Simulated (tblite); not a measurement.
**CHBClNO (SMILES O=C=NBCl) at GFN2-xTB**

Aim: a geometry optimisation of CHBClNO. The job is set up through a Python script.

Program for the calculation: tblite 0.8.0.

38 further runs of the same task are left out: 38 set aside as unsound or not needed.

## Step 1: The system as given

CHBClNO has 6 atoms, charge 0, and is taken as a singlet. SMILES: `O=C=NBCl`. The shape is that of a PBE0-D4/def2-TZVP optimisation. This is one conformer, not always the lowest. The run starts from this shape.

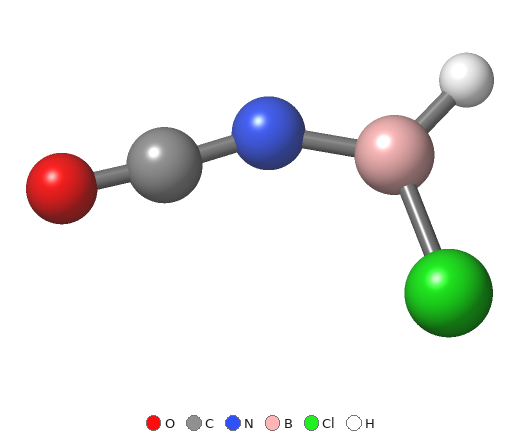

The structure, seen from a chosen angle (oxygen red, carbon grey, nitrogen blue, boron pink, chlorine green, hydrogen white).

## Step 2: A structure relaxation at GFN2-xTB

File molecule.xyz:

```xyz
6
start geometry
O     -0.576200    -2.573500    -0.042300
C     -0.208400    -1.485700     0.108200
N      0.227800    -0.389200     0.333900
B      0.287300     0.988100     0.065000
Cl    -0.690300     1.696500    -1.203300
H      1.001700     1.700000     0.692200
```

File xtb_job.py:

```python
import json
import numpy as np
from tblite.interface import Calculator
from tblite.interface import symbols_to_numbers
from scipy.optimize import minimize

symbols = list(map(str, np.loadtxt("molecule.xyz", skiprows=2, usecols=0, dtype=str, ndmin=1)))
numbers = np.array(symbols_to_numbers(symbols))
positions = np.loadtxt("molecule.xyz", skiprows=2, usecols=(1, 2, 3), ndmin=2) / 0.52917721

xtb = Calculator("GFN2-xTB", numbers, positions, charge=0, uhf=0)
xtb.set("verbosity", 0)
xtb.set("accuracy", 0.01)
last, frames, energies, grads = [None], [], [], []

def fun(x):
    xtb.update(x.reshape(-1, 3))
    last[0] = xtb.singlepoint(last[0])
    return float(last[0].get('energy')), last[0].get('gradient').ravel()

def show(x):
    e, g = fun(x)
    frames.append(x.reshape(-1, 3).tolist())
    energies.append(e)
    grads.append(g.reshape(-1, 3).tolist())
    print(f"{len(energies) - 1:4d} {e:16.9f} {np.abs(g).max():12.3e} {np.linalg.norm(g):12.3e}")

print("step      energy/Eh       max grad     grad norm")
show(positions.ravel())
opt = minimize(fun, positions.ravel(), jac=True, method="BFGS", callback=show, options={"gtol": 3e-05, "maxiter": 500})
print("converged:", opt.success, "-", opt.message)
fun(opt.x)
result = last[0]
final = opt.x.reshape(-1, 3)
print("final geometry (angstrom)")
for s, p in zip(symbols, final * 0.529177210903):
    print(f"{s:<2} {p[0]:12.6f} {p[1]:12.6f} {p[2]:12.6f}")
print(f"Total energy: {result.get('energy'):.8f} Eh")
eps = np.atleast_2d(result.get("orbital-energies")) * 27.211386
occ = np.atleast_2d(result.get("orbital-occupations"))
filled = occ.sum(axis=0) if eps.shape[0] == 1 else occ[0]
homo = np.nonzero(filled > 0.5)[0].max()
print(f"HOMO {eps[0, homo]:.4f} eV")
if homo + 1 < eps.shape[1]:
    print(f"LUMO {eps[0, homo + 1]:.4f} eV, gap {eps[0, homo + 1] - eps[0, homo]:.4f} eV")
mu = result.get("dipole") * 2.541746
print(f"Dipole moment: {np.linalg.norm(mu):.4f} D, components " + " ".join(f"{c:.4f}" for c in mu))
q = result.get("charges")
print("Charges:", " ".join(f"{s}{i + 1}={c:+.4f}" for i, (s, c) in enumerate(zip(symbols, q))))
out = {k: np.asarray(result.get(k)).tolist() for k in ("energy", "gradient", "charges", "dipole", "orbital-energies", "orbital-occupations")}
out.update(symbols=symbols, positions=(positions * 0.529177210903).tolist(), final=final.tolist(), frames=frames, step_energies=energies, grads=grads, success=bool(opt.success))
json.dump(out, open("results.json", "w"))
```

The run is started by

```
$ python xtb_job.py
```

Log:

```text
step      energy/Eh       max grad     grad norm
   0    -15.498899371    1.471e-02    2.812e-02
   1    -15.499360371    1.910e-02    2.709e-02
   2    -15.499862618    2.078e-02    2.420e-02
   3    -15.500222648    4.389e-03    8.297e-03
   4    -15.500265916    1.648e-03    4.810e-03
   5    -15.500308828    2.050e-03    5.483e-03
   6    -15.500352324    3.653e-03    6.113e-03
   7    -15.500390968    3.389e-03    4.935e-03
   8    -15.500418148    1.672e-03    3.197e-03
   9    -15.500432120    1.324e-03    2.544e-03
  10    -15.500441307    1.329e-03    2.508e-03
  11    -15.500452402    1.500e-03    2.857e-03
  12    -15.500469968    1.761e-03    3.652e-03
  13    -15.500497098    1.836e-03    4.538e-03
  14    -15.500531727    1.823e-03    4.758e-03
  15    -15.500562360    1.600e-03    4.020e-03
  16    -15.500588436    1.665e-03    3.543e-03
  17    -15.500614045    1.719e-03    3.838e-03
  18    -15.500648350    2.089e-03    3.954e-03
  19    -15.500674771    1.542e-03    2.872e-03
  20    -15.500685656    1.189e-03    1.854e-03
  21    -15.500690177    7.029e-04    1.200e-03
  22    -15.500692000    4.191e-04    8.712e-04
  23    -15.500693118    3.449e-04    8.027e-04
  24    -15.500694328    5.217e-04    7.698e-04
  25    -15.500695143    3.978e-04    5.483e-04
  26    -15.500695458    1.364e-04    2.429e-04
  27    -15.500695521    3.881e-05    7.787e-05
  28    -15.500695527    1.454e-05    2.881e-05
converged: True - Optimization terminated successfully.
final geometry (angstrom)
O     -0.500738    -2.609430     0.053008
C     -0.217217    -1.494475     0.100009
N      0.142455    -0.365054     0.228918
B      0.266060     1.012084     0.035002
Cl    -0.649820     1.775821    -1.176738
H      1.001160     1.617254     0.713502
Total energy: -15.50069553 Eh
HOMO -11.7910 eV
LUMO -7.8227 eV, gap 3.9683 eV
Dipole moment: 1.1376 D, components 0.7277 0.5451 0.6836
Charges: O1=-0.2331 C2=+0.3381 N3=-0.2237 B4=+0.3619 Cl5=-0.1970 H6=-0.0462
```

It took 0.88 s on 1 thread of Intel Xeon at 2.70GHz, shared host.

Steps, from the record of the run:

```
step  energy from the first frame kept (eV)  largest force (eV/Å)
   0                                 0.0000                0.8622
   2                                -0.0262                1.0835
   4                                -0.0372                0.1184
   6                                -0.0395                0.1933
   8                                -0.0413                0.1201
  10                                -0.0420                0.0705
  12                                -0.0427                0.1150
  14                                -0.0444                0.1374
  16                                -0.0460                0.1263
  18                                -0.0476                0.1090
  20                                -0.0486                0.0651
  22                                -0.0488                0.0296
  24                                -0.0488                0.0279
  26                                -0.0489                0.0074
  28                                -0.0489                0.0008
```

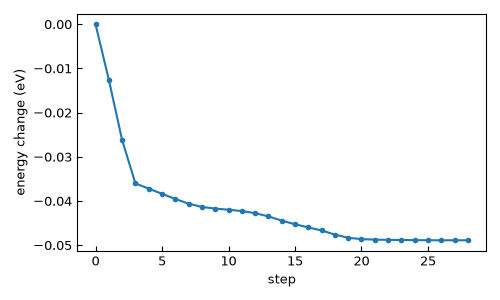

Energy along the run.

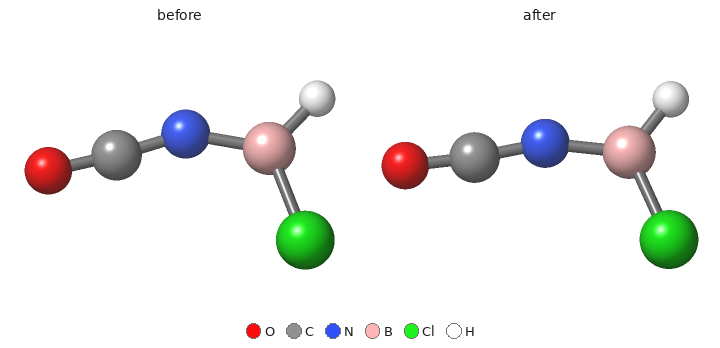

Before and after, at one scale.

After the run. Bond lengths: O1–C2 1.151 Å, C2–N3 1.192 Å, N3–B4 1.396 Å, B4–Cl5 1.700 Å, B4–H6 1.169 Å. Angles: O1–C2–N3 174.9°, C2–N3–B4 161.1°, N3–B4–Cl5 119.6°, N3–B4–H6 119.1°, Cl5–B4–H6 121.3°.

## Step 3: What came out

At GFN2-xTB:

```
               quantity         value
total energy at the end  -15.50070 Eh
          dipole moment        1.14 D
            HOMO energy     -11.79 eV
            LUMO energy      -7.82 eV
          HOMO–LUMO gap       3.97 eV
```

**Reading.** At the final geometry: Bond lengths: O1–C2 1.151 Å, C2–N3 1.192 Å, N3–B4 1.396 Å, B4–Cl5 1.700 Å, B4–H6 1.169 Å. Angles: O1–C2–N3 174.9°, C2–N3–B4 161.1°, N3–B4–Cl5 119.6°, N3–B4–H6 119.1°, Cl5–B4–H6 121.3°. The optimisation took 28 steps and changed the energy by -0.049 eV.
